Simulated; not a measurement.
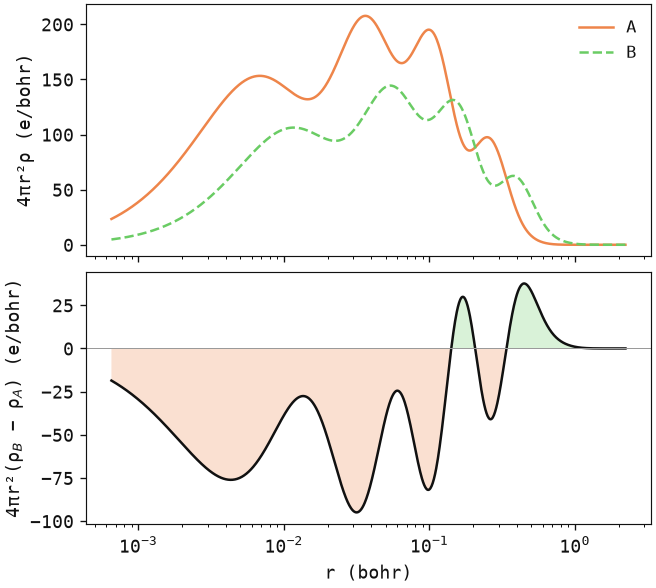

Two nuclei with the same 47 electrons, [Kr] 4d10 5s1 (high spin), were computed: Ir³⁰⁺; No⁵⁵⁺. Method: scalar-relativistic Kohn-Sham, BLYP, spin-polarised, spherical densities, finite nucleus; computed with the in-house radial solver.

The plot shows both radial densities and the radial density of run B less that of run A; on the logarithmic r axis, areas aren't charges.

Assign A and B and describe the change of the density.

Answer. A is No⁵⁵⁺; B is Ir³⁰⁺. B holds 11 electrons more than A where the difference is positive (most at r = 0.45 bohr) and 11 electrons fewer where it is negative (most at r = 0.032 bohr), with no net change. The larger nuclear charge draws every shell in.

Timing: of two timed runs behind this, the shorter took 0.21 s of wall time and the longer 0.23 s, on one thread of Arm Neoverse V2. The hosts were shared with other jobs, which can slow a run.
